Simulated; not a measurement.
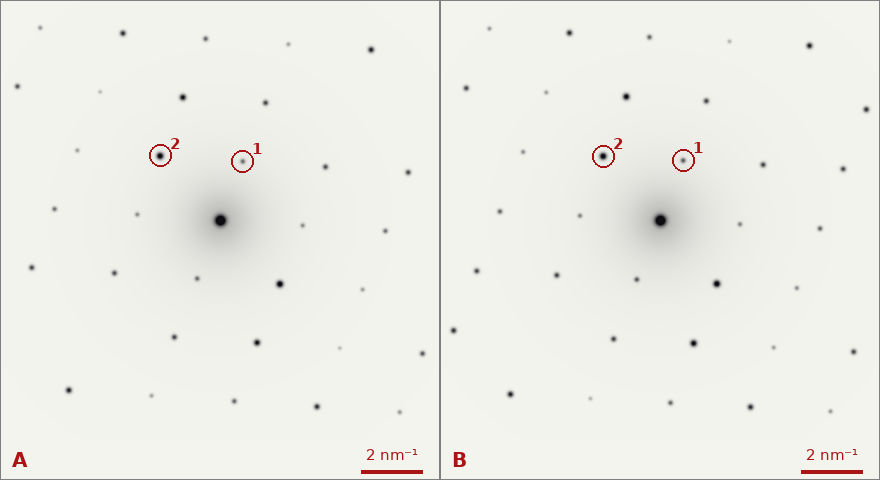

Kinematic electron diffraction patterns (300 kV, B = 0.5 Å², same scale) along [111] of the run's own cell, for the start and the end of one relaxation of Sn2Sb with the program, DFT PBE, scalar-relativistic, plane waves, PAW. k mesh 6×6×8. The start is a generated model structure, and the relaxation ends in the nearest stationary point of its symmetry, not necessarily the ground state. Spot 1 is -1 1 0 and spot 2 is -1 0 1 in both.

Start structure:

```
CELL_PARAMETERS angstrom
6.08782 0.00000 0.00000
0.00000 7.57690 0.00000
0.00000 0.00000 4.36518
ATOMIC_POSITIONS crystal
Sn 0.19055 0.37218 0.00000
Sn 0.80945 0.62782 0.00000
Sn 0.69055 0.12782 0.50000
Sn 0.30945 0.87218 0.50000
Sb 0.00000 0.00000 0.00000
Sb 0.50000 0.50000 0.50000
```

Question: Which pattern belongs to the start structure, and which to the relaxed one?

Answer: B is the start: its cell gives d(1) = 4.746 Å, d(2) = 3.547 Å and an angle of 63.0°. A is the relaxed structure, with d(1) = 4.822 Å (+1.6 %), d(2) = 3.456 Å (-2.6 %) and 64.4°.

Question: Summarise the relaxation behind the change.

Answer: The volume changed by -1.8 % to 32.97 Å³ an atom; with the mean shift removed, the atoms moved by up to 0.07 Å relative to the cell; the space group stayed Pnnm (No. 58); the free energy fell by 4.7 meV an atom. Relaxed cell: a = 6.205 Å, b = 7.662 Å, c = 4.161 Å, α = 90.00°, β = 90.00°, γ = 90.00°.

The PBE cell relaxation behind this (6 atoms in its input) took 8.9 min of wall time on one thread of Arm Neoverse N1, with a peak memory of 0.82 GiB. The command was `dft run input.yaml --threads 1 --pin off --max-ram 2560MiB --backend cpu --events-out ev --progress --plain --runs-dir out`. The host was shared with other jobs. The program was a development build.
